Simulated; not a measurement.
# Geometry relaxation of GaSbH (part 1 of 3)

GaSbH (slab, 3 atoms in the cell), computed with DFT PBE+D3(BJ), scalar-relativistic, plane waves, PAW, PAW set soft_1, spin-polarised.

The input holds or restrains some coordinates. Forces given for the steps count only the free coordinates. Figures and captions count atoms from 1; the log counts them from 0 in places.

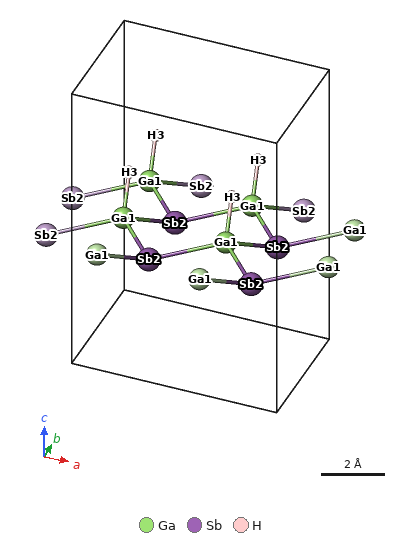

Fig. 1: The starting structure (ball-and-stick view of the 2 × 2 repeat of the cell, with the vacuum cut short, seen slightly off an axis; neighbours outside the cell are drawn fainter; atoms are numbered from 1 in the order of the input). An atom can appear more than once, as a periodic image.

## The input
```yaml
crystal:
  lattice:
    - [4.3491655207, 0.0, 0.0]
    - [-2.1745827604, 3.7664878262, 0.0]
    - [0.0, 0.0, 16.2051453226]
  atoms:
    - { symbol: Ga, position: [0.3333333333, 0.6666666667, 0.2903488509] }
    - { symbol: Sb, position: [0.6666666667, 0.3333333333, 0.2468351823] }
    - { symbol: H, position: [0.3333333333, 0.8888888889, 0.3672973729], spin: 1.0 }
basis:
  ecutwfc: 420
kpoints:
  mp_grid: { grid: [6, 6, 1] }
hamiltonian:
  xc: pbe
  pseudopotentials: { kind: paw, paw: { folder: soft_1 } }
  dispersion: d3bj
scf:
  occupations: { method: gaussian, width: 0.05 }
output:
  forces: true
  eigenvalues: true
  populations: true
magnetization:
  spin_polarized: true
relax:
  adjacent_minimum: "off"
  f_tol: 0.025
  max_steps: 16
  constraints: [{ sites: [0, 1] }, { sites: [2], fix: xy }]
efield:
  axis: 3
  dipole_correction: true
  ramp_width: 0.04
```

Launch command:
```bash
dft run input.yaml --threads 1 --pin off --max-ram 3072MiB --backend cpu --events-out ev --progress --plain --runs-dir out
```

## What the program printed
```
Engine: dft, aarch64-unknown-linux-gnu
Pseudopotentials: kind: paw
Pseudopotential: Ga, paw, valence charge 13, recommended cutoff 420 eV (normal), [file]
Pseudopotential: Sb, paw, valence charge 15, recommended cutoff 420 eV (normal), [file]
Pseudopotential: H, paw, valence charge 1, recommended cutoff 420 eV (normal), [file]
Functional definition: PBE
  parameter kappa = 0.804
  parameter beta = 0.06672455060314922
  exchange = pbe_x(kappa = kappa, mu = beta*pi^2/3)
  correlation = pbe_c(beta = beta)
Crystal: 3 atoms, lattice volume = 265.458 Å³
Basis set: ecut = 420 eV, 5209 PW (Γ), exchange–correlation on 60×60×240 points (8 copies of the dense FFT grid, shifted against one another)
Bands: 19, of which v1, the nominal top of the filled ones, is band 15 counted from 1 (14 counted from 0)
Symmetry: 1 space group operations
k-points: 20 of 36 (time reversal used)
Non-local potential: Ga, projectors of the file, l = 0: 2, l = 1: 2, l = 2: 3, l = 3: 1
Non-local potential: Sb, projectors of the file, l = 0: 2, l = 1: 2, l = 2: 2, l = 3: 1
Non-local potential: H, projectors of the file, l = 0: 2, l = 1: 1
PAW form: soft (Blöchl's): semilocal exchange-correlation on the pseudo side does not see the compensation charge
PAW one-centre angular grid: Ga, 590 points (default); XC on 64 Gauss nodes
PAW one-centre angular grid: Sb, 590 points (default); XC on 64 Gauss nodes
PAW one-centre angular grid: H, 110 points (default); XC on 64 Gauss nodes
Initial density: superposition of atomic densities (neutral atoms: chi_scale 0, normalization atom)
Starting moments: Σ|m| = 1 μB on 1 of 3 sites
Initial wavefunctions: pseudopotential atomic-orbital guess
Functional: x = pbe(κ = 0.804, μ = 0.2195149727645171), c = pbe(β = 0.06672455060314922)
iter 1 solved again at ethr=2.95e-3 eV; its pass at ethr=3.10e-3 eV (dr2=8.55e-1 eV) is discarded
SCF iter   1: F=—  HF=-10281.890481 eV  |F-HF|=—  |Δ(HF+E_count)|=         —  Δρ=1.47e-2 (↑7.89e-3 ↓1.47e-2)  dr2=8.62e-1  dr2_m=1.40e-1  M=0.473 μB ∫|m|=0.571 μB  β_m=0.30  ethr=2.95e-3  p=0.000 e·Å  D=1.94e-6 V/Å  ΔV_dip=-0.00 eV  dr2_dipole=9.25e-3  V_vac-E_F(+/−)=5.53/5.53 eV  ⟨swp⟩=1.0  Hψ=5772  notcnv=0
efield: sawtooth ramp at fractional position 0.7871 (placed from the atoms, in the widest stretch of the axis that holds none; the zero of the levels goes with the place), width 0.0400; the density the first Hamiltonian is built on has a dipole p = 0.000 e·Å; the dipole correction subtracts the counter field D = 1.94e-6 V/Å, which shifts the + side's vacuum level by -0.00 eV against the − side's; the planar-averaged density in the ramp window peaks in size at 3.9e-6 e/Å³
preconditioner: auto → LDOS  [metal: Δε(μ)=0.041 eV  Ē_g=13.694 eV  σ=0.050 eV  W_gap=0.42  n_scr=38 (ndim 8)  ℏωp=9.9 eV  f_vac=0.672  D(μ)=1.64/eV (n_scr^D=4)]
spin=Collinear: LDOS preconditioning applied to the charge; magnetization (m = ρ↑ − ρ↓) channel mixes plain (no charge-response kernel on spin).
SCF iter   2: F=—  HF=-10282.205499 eV  |F-HF|=—  |Δ(HF+E_count)|=   3.15e-1  Δρ=1.33e-2 (↑5.68e-3 ↓1.33e-2)  dr2=7.25e-1  dr2_m=1.05e-1  M=0.346 μB ∫|m|=0.429 μB  β_m=0.30  ethr=2.95e-3  p=0.016 e·Å  D=1.12e-2 V/Å  ΔV_dip=-0.18 eV  dr2_dipole=3.02e-2  V_vac-E_F(+/−)=5.26/5.44 eV  ⟨swp⟩=2.5  Hψ=1067  notcnv=0  defer=1  κ⁻¹=1.0e0(r=1)
preconditioner: auto → Resta (q_TF=auto, 1.886 Å⁻¹)  ε∞=1.5  [insulator: Δε(μ)=0.071 eV  Ē_g=13.813 eV  σ=0.050 eV  W_gap=0.68  n_scr=38 (ndim 8)  ℏωp=9.9 eV  f_vac=0.677  D(μ)=1.04/eV (n_scr^D=4)  ε∞_Penn≈1.5  vacuum switching on, ρ_ref=1.4e-2 e/Å³]
spin=Collinear: Resta preconditioning applied to the charge; magnetization (m = ρ↑ − ρ↓) channel mixes plain (no charge-response kernel on spin).
SCF iter   3: F=—  HF=-10282.241322 eV  |F-HF|=—  |Δ(HF+E_count)|=   3.58e-2  Δρ=8.84e-3 (↑4.62e-3 ↓8.84e-3)  dr2=1.89e-1  dr2_m=7.21e-2  M=0.334 μB ∫|m|=0.392 μB  β_m=0.30  ethr=2.50e-3  p=-0.049 e·Å  D=-3.33e-2 V/Å  ΔV_dip=0.54 eV  dr2_dipole=1.17e-3  V_vac-E_F(+/−)=5.38/4.84 eV  ⟨swp⟩=3.0  Hψ=1346  notcnv=0  defer=8  κ⁻¹=2.1e-1(r=2)
SCF iter   4: F=—  HF=-10282.288485 eV  |F-HF|=—  |Δ(HF+E_count)|=   4.72e-2  Δρ=5.06e-3 (↑5.06e-3 ↓4.24e-3)  dr2=3.37e-2  dr2_m=4.93e-2  M=0.333 μB ∫|m|=0.372 μB  β_m=0.30  ethr=6.50e-4  p=-0.044 e·Å  D=-2.99e-2 V/Å  ΔV_dip=0.49 eV  dr2_dipole=6.06e-3  V_vac-E_F(+/−)=4.98/4.50 eV  ⟨swp⟩=3.0  Hψ=1303  notcnv=0  defer=10  κ⁻¹=4.1e-2(r=3)
SCF iter   5: F=—  HF=-10282.324459 eV  |F-HF|=—  |Δ(HF+E_count)|=   3.60e-2  Δρ=4.08e-3 (↑3.24e-3 ↓4.08e-3)  dr2=7.84e-3  dr2_m=3.12e-2  M=0.331 μB ∫|m|=0.363 μB  β_m=0.30  ethr=1.16e-4  p=-0.013 e·Å  D=-8.78e-3 V/Å  ΔV_dip=0.14 eV  dr2_dipole=6.39e-4  V_vac-E_F(+/−)=4.75/4.61 eV  ⟨swp⟩=3.4  Hψ=1208  notcnv=0  defer=11  κ⁻¹=3.1e-3(r=4)
SCF iter   6: F=—  HF=-10282.351432 eV  |F-HF|=—  |Δ(HF+E_count)|=   2.70e-2  Δρ=2.88e-3 (↑2.88e-3 ↓2.86e-3)  dr2=4.19e-4  dr2_m=1.99e-2  M=0.329 μB ∫|m|=0.354 μB  β_m=0.30  ethr=2.70e-5  p=-0.023 e·Å  D=-1.55e-2 V/Å  ΔV_dip=0.25 eV  dr2_dipole=4.59e-6  V_vac-E_F(+/−)=4.74/4.49 eV  ⟨swp⟩=2.4  Hψ=1414  notcnv=0  defer=10  κ⁻¹=3.5e-4(r=5)
SCF iter   7: F=—  HF=-10282.366774 eV  |F-HF|=—  |Δ(HF+E_count)|=   1.53e-2  Δρ=2.29e-3 (↑2.29e-3 ↓2.28e-3)  dr2=1.39e-4  dr2_m=1.27e-2  M=0.327 μB ∫|m|=0.348 μB  β_m=0.30  ethr=1.44e-6  p=-0.022 e·Å  D=-1.51e-2 V/Å  ΔV_dip=0.25 eV  dr2_dipole=6.91e-6  V_vac-E_F(+/−)=4.72/4.48 eV  ⟨swp⟩=3.0  Hψ=1231  notcnv=0  defer=10  κ⁻¹=1.1e-4(r=6)
SCF iter   8: F=—  HF=-10282.376324 eV  |F-HF|=—  |Δ(HF+E_count)|=   9.55e-3  Δρ=1.82e-3 (↑1.82e-3 ↓1.82e-3)  dr2=3.22e-5  dr2_m=8.05e-3  M=0.325 μB ∫|m|=0.342 μB  β_m=0.30  ethr=4.78e-7  p=-0.024 e·Å  D=-1.61e-2 V/Å  ΔV_dip=0.26 eV  dr2_dipole=1.42e-6  V_vac-E_F(+/−)=4.73/4.46 eV  ⟨swp⟩=3.0  Hψ=1375  notcnv=0  defer=10  κ⁻¹=1.9e-5(r=7)
SCF iter   9: F=—  HF=-10282.382265 eV  |F-HF|=—  |Δ(HF+E_count)|=   5.94e-3  Δρ=1.46e-3 (↑1.44e-3 ↓1.46e-3)  dr2=1.30e-5  dr2_m=5.14e-3  M=0.323 μB ∫|m|=0.337 μB  β_m=1.20  ethr=5.39e-8  p=-0.024 e·Å  D=-1.65e-2 V/Å  ΔV_dip=0.27 eV  dr2_dipole=2.01e-6  V_vac-E_F(+/−)=4.73/4.46 eV  ⟨swp⟩=13.4  Hψ=4737  notcnv=0
Mixer restart at iter 9: flushing history
spin-set hold released at iteration 9 (site moments contracting): the magnetisation degrees of freedom join the quasi-Newton model from the next iteration; the mixer history was flushed
SCF iter  10: F=—  HF=-10282.391564 eV  |F-HF|=—  |Δ(HF+E_count)|=   9.30e-3  Δρ=3.57e-4 (↑2.85e-4 ↓3.57e-4)  dr2=9.80e-5  dr2_m=2.46e-4  M=0.308 μB ∫|m|=0.317 μB  β_m=1.20  ethr=4.47e-8  p=-0.025 e·Å  D=-1.68e-2 V/Å  ΔV_dip=0.27 eV  dr2_dipole=1.62e-5  V_vac-E_F(+/−)=4.73/4.46 eV  ⟨swp⟩=13.3  Hψ=4936  notcnv=0  κ⁻¹=1.0e0(r=1)
density mixer auto → broyden: no gap read (density of states about μ 0.65 of a free-electron gas's, 38 screened modes)
SCF iter  11: F=—  HF=-10282.392318 eV  |F-HF|=—  |Δ(HF+E_count)|=   7.54e-4  Δρ=7.64e-5 (↑7.29e-5 ↓7.64e-5)  dr2=2.09e-5  dr2_m=1.10e-5  M=0.296 μB ∫|m|=0.303 μB  β_m=1.20  ethr=4.47e-8  p=-0.026 e·Å  D=-1.80e-2 V/Å  ΔV_dip=0.29 eV  dr2_dipole=3.44e-7  V_vac-E_F(+/−)=4.74/4.45 eV  ⟨swp⟩=3.6  Hψ=1763  notcnv=0  κ⁻¹=5.2e-2(r=2)
SCF iter  12: F=—  HF=-10282.392603 eV  |F-HF|=—  |Δ(HF+E_count)|=   2.84e-4  Δρ=6.73e-5 (↑6.70e-5 ↓6.73e-5)  dr2=1.04e-5  dr2_m=9.54e-6  M=0.285 μB ∫|m|=0.292 μB  β_m=1.20  ethr=4.47e-8  p=-0.026 e·Å  D=-1.80e-2 V/Å  ΔV_dip=0.29 eV  dr2_dipole=3.14e-8  V_vac-E_F(+/−)=4.74/4.45 eV  ⟨swp⟩=8.6  Hψ=3650  notcnv=0  κ⁻¹=1.3e-3(r=3)
SCF iter  13: F=—  HF=-10282.392907 eV  |F-HF|=—  |Δ(HF+E_count)|=   3.04e-4  Δρ=8.85e-5 (↑8.85e-5 ↓8.68e-5)  dr2=8.55e-6  dr2_m=1.74e-5  M=0.262 μB ∫|m|=0.270 μB  β_m=1.20  ethr=3.60e-8  p=-0.026 e·Å  D=-1.81e-2 V/Å  ΔV_dip=0.29 eV  dr2_dipole=2.50e-8  V_vac-E_F(+/−)=4.73/4.44 eV  ⟨swp⟩=8.4  Hψ=3743  notcnv=0  κ⁻¹=6.8e-2(r=3)
SCF iter  14: F=—  HF=-10282.394021 eV  |F-HF|=—  |Δ(HF+E_count)|=   1.11e-3  Δρ=3.25e-4 (↑3.12e-4 ↓3.25e-4)  dr2=1.75e-4  dr2_m=2.34e-4  M=0.143 μB ∫|m|=0.151 μB  β_m=1.20  ethr=2.95e-8  p=-0.029 e·Å  D=-1.96e-2 V/Å  ΔV_dip=0.32 eV  dr2_dipole=2.88e-5  V_vac-E_F(+/−)=4.74/4.42 eV  ⟨swp⟩=11.7  Hψ=4465  notcnv=0
Mixer restart at iter 14: flushing history
SCF iter  15: F=—  HF=-10282.395514 eV  |F-HF|=—  |Δ(HF+E_count)|=   1.49e-3  Δρ=3.68e-4 (↑3.68e-4 ↓3.58e-4)  dr2=4.45e-5  dr2_m=3.13e-4  M=0.078 μB ∫|m|=0.087 μB  β_m=0.87  ethr=2.95e-8  p=-0.027 e·Å  D=-1.83e-2 V/Å  ΔV_dip=0.30 eV  dr2_dipole=6.53e-7  V_vac-E_F(+/−)=4.73/4.43 eV  ⟨swp⟩=4.6  Hψ=2123  notcnv=0  κ⁻¹=1.0e0(r=1)
SCF iter  16: F=—  HF=-10282.396261 eV  |F-HF|=—  |Δ(HF+E_count)|=   7.48e-4  Δρ=3.57e-4 (↑3.57e-4 ↓3.47e-4)  dr2=3.71e-5  dr2_m=2.95e-4  M=0.053 μB ∫|m|=0.062 μB  β_m=0.32  ethr=2.95e-8  p=-0.027 e·Å  D=-1.84e-2 V/Å  ΔV_dip=0.30 eV  dr2_dipole=1.57e-7  V_vac-E_F(+/−)=4.73/4.43 eV  ⟨swp⟩=3.0  Hψ=1528  notcnv=0  κ⁻¹=1.2e-2(r=2)
SCF iter  17: F=—  HF=-10282.397807 eV  |F-HF|=—  |Δ(HF+E_count)|=   1.55e-3  Δρ=1.83e-4 (↑1.83e-4 ↓1.79e-4)  dr2=1.33e-5  dr2_m=7.77e-5  M=0.013 μB ∫|m|=0.019 μB  β_m=1.20  ethr=2.95e-8  p=-0.027 e·Å  D=-1.86e-2 V/Å  ΔV_dip=0.30 eV  dr2_dipole=2.14e-7  V_vac-E_F(+/−)=4.73/4.43 eV  ⟨swp⟩=6.0  Hψ=4329  notcnv=0  κ⁻¹=8.9e-3(r=3)
SCF iter  18: F=—  HF=-10282.397415 eV  |F-HF|=—  |Δ(HF+E_count)|=   3.92e-4  Δρ=2.69e-4 (↑2.69e-4 ↓2.65e-4)  dr2=7.51e-6  dr2_m=1.73e-4  M=0.023 μB ∫|m|=0.029 μB  β_m=1.20  ethr=2.95e-8  p=-0.027 e·Å  D=-1.87e-2 V/Å  ΔV_dip=0.30 eV  dr2_dipole=1.77e-8  V_vac-E_F(+/−)=4.73/4.43 eV  ⟨swp⟩=8.7  Hψ=3840  notcnv=0  κ⁻¹=7.2e-3(r=4)
SCF iter  19: F=—  HF=-10282.397951 eV  |F-HF|=—  |Δ(HF+E_count)|=   5.36e-4  Δρ=1.48e-4 (↑1.48e-4 ↓1.48e-4)  dr2=1.07e-6  dr2_m=5.31e-5  M=0.010 μB ∫|m|=0.013 μB  β_m=0.30  ethr=2.59e-8  p=-0.028 e·Å  D=-1.88e-2 V/Å  ΔV_dip=0.30 eV  dr2_dipole=2.43e-8  V_vac-E_F(+/−)=4.73/4.42 eV  ⟨swp⟩=8.8  Hψ=3919  notcnv=0  κ⁻¹=1.0e-3(r=5)
SCF iter  20: F=—  HF=-10282.398156 eV  |F-HF|=—  |Δ(HF+E_count)|=   2.04e-4  Δρ=2.13e-5 (↑2.08e-5 ↓2.13e-5)  dr2=1.27e-6  dr2_m=8.68e-7  M=0.001 μB ∫|m|=0.001 μB  β_m=1.20  ethr=3.70e-9  p=-0.028 e·Å  D=-1.88e-2 V/Å  ΔV_dip=0.30 eV  dr2_dipole=1.93e-9  V_vac-E_F(+/−)=4.73/4.42 eV  ⟨swp⟩=8.7  Hψ=3915  notcnv=0  κ⁻¹=3.6e-4(r=6)
SCF iter  21: F=—  HF=-10282.398072 eV  |F-HF|=—  |Δ(HF+E_count)|=   8.38e-5  Δρ=9.81e-5 (↑9.81e-5 ↓9.67e-5)  dr2=1.15e-6  dr2_m=2.29e-5  M=-0.006 μB ∫|m|=0.008 μB  β_m=1.20  ethr=3.70e-9  p=-0.028 e·Å  D=-1.88e-2 V/Å  ΔV_dip=0.30 eV  dr2_dipole=7.03e-10  V_vac-E_F(+/−)=4.73/4.42 eV  ⟨swp⟩=8.3  Hψ=3899  notcnv=0  κ⁻¹=6.2e-5(r=7)
SCF iter  22: F=—  HF=-10282.398158 eV  |F-HF|=—  |Δ(HF+E_count)|=   8.62e-5  Δρ=4.79e-6 (↑3.78e-6 ↓4.79e-6)  dr2=2.49e-7  dr2_m=1.48e-8  M=0.000 μB ∫|m|=0.000 μB  β_m=1.20  ethr=3.70e-9  p=-0.028 e·Å  D=-1.88e-2 V/Å  ΔV_dip=0.30 eV  dr2_dipole=3.84e-10  V_vac-E_F(+/−)=4.73/4.42 eV  ⟨swp⟩=8.2  Hψ=3745  notcnv=0  κ⁻¹=4.7e-5(r=8)
SCF iter  23: F=—  HF=-10282.398157 eV  |F-HF|=—  |Δ(HF+E_count)|=   9.60e-7  Δρ=1.09e-5 (↑1.09e-5 ↓1.07e-5)  dr2=8.35e-8  dr2_m=2.73e-7  M=0.001 μB ∫|m|=0.001 μB  β_m=1.20  ethr=8.58e-10  p=-0.028 e·Å  D=-1.88e-2 V/Å  ΔV_dip=0.30 eV  dr2_dipole=2.09e-10  V_vac-E_F(+/−)=4.73/4.42 eV  ⟨swp⟩=5.4  Hψ=2905  notcnv=0  κ⁻¹=8.1e-6(r=8)
SCF iter  24: F=—  HF=-10282.398158 eV  |F-HF|=—  |Δ(HF+E_count)|=   6.58e-7  Δρ=6.08e-6 (↑6.08e-6 ↓5.97e-6)  dr2=3.87e-8  dr2_m=8.36e-8  M=0.000 μB ∫|m|=0.000 μB  β_m=1.20  ethr=2.88e-10  p=-0.028 e·Å  D=-1.88e-2 V/Å  ΔV_dip=0.30 eV  dr2_dipole=1.04e-10  V_vac-E_F(+/−)=4.73/4.42 eV  ⟨swp⟩=3.4  Hψ=1930  notcnv=0  κ⁻¹=1.2e-6(r=8)
SCF iter  25: F=-10282.398158 eV  HF=-10282.398158 eV  |F-HF|=8.77e-10  |Δ(HF+E_count)|=   2.91e-7  Δρ=5.13e-7 (↑5.02e-7 ↓5.13e-7)  dr2=7.08e-10  dr2_m=4.94e-10  M=0.000 μB ∫|m|=0.000 μB  ethr=1.34e-10  p=-0.028 e·Å  D=-1.88e-2 V/Å  ΔV_dip=0.30 eV  dr2_dipole=2.69e-12  V_vac-E_F(+/−)=4.73/4.42 eV  ⟨swp⟩=4.1  Hψ=2365  notcnv=0
at 1 of the mixer's solves, the last at iteration 13, it left a direction of its history that read negative out of its fit and stepped the other way along it
WARN: the starting moments were not kept: the SCF closed with an absolute magnetisation of 3.5e-5 μB, where they sum to 1 μB in size (1 site). That is at most 0.1 of that sum. Measured as dr2_m measures the in/out step, that magnetisation stands 1.5e-10 eV from none, at or under the dr2_threshold of 1.6e-5 eV: it is no larger than a step whose dr2_m would equal this threshold. The system may hold no moment; this SCF shows only that its start led to no more than that. To try another start: raise the starting moments (crystal.atoms[].spin, magnetization.per_species, magnetization.initial_magnetization, or on a non-collinear deck that types none of these the spinor_matrix: blocks that start its atoms; where the total moment is fixed, keep their sum and leave initial_magnetization as it is; typed ones take the place of any that the run laid by itself, positive ones on a crystal's lanthanoids without a Hubbard term where scf.initial_density.shell_occupations: [] is typed) or, if the notice of its spin-set hold's release reads "site moments contracting" or "site moments show no strong build", lengthen the hold (scf.mixing.spin_hold: { on: { confirm: 4 } }). Each may lead to a state that holds a moment. A second SCF, from the converged charge density, with the starting moments and any scf.initial_density.shell_occupations laid on it anew, would have followed, and was not run: the deck does not ask for one (magnetization.retry_lost_moments is false, the default). To let it run, set magnetization.retry_lost_moments: true and run the deck again, where that key's refused combinations let it; where memory then withholds it, that run's warning says so.
SCF 1 converged in 25 iterations: F = -10282.398158 eV  dr2 = 7.08e-10
  greatest PAW one-centre occupation: 0.996 electrons in one spin orbital (limit 2), on the Sb atom at site 1 (counted from 0), in its partial waves of l = 2
relax step   1: F+E_penalty+E_count = -10282.39815799 eV  Δ(F+E_penalty+E_count) = +0.000e0 eV  max|allowed force component| = 4.583e-1 eV/Å  Δτ_max = 0.0000 Å  (25 SCF iters, dr2 threshold 1.56e-5 eV, accepted)
Initial density: handed on by an earlier stage of this run
Starting moments: Σ|m| = 1 μB on 1 of 3 sites; this step starts from the density that it was given
Initial wavefunctions: those handed on with the density
iter 1 solved again at ethr=7.08e-6 eV; its pass at ethr=3.10e-3 eV (dr2=2.05e-3 eV) is discarded
```

Time and hardware: a run of the PBE+D3(BJ) relaxation behind this (3 atoms in its input) took 2.3 min of wall time on one thread of Arm Neoverse V1, with a peak memory of 0.54 GiB. The host was shared, so the time is rough. The program was a development build.
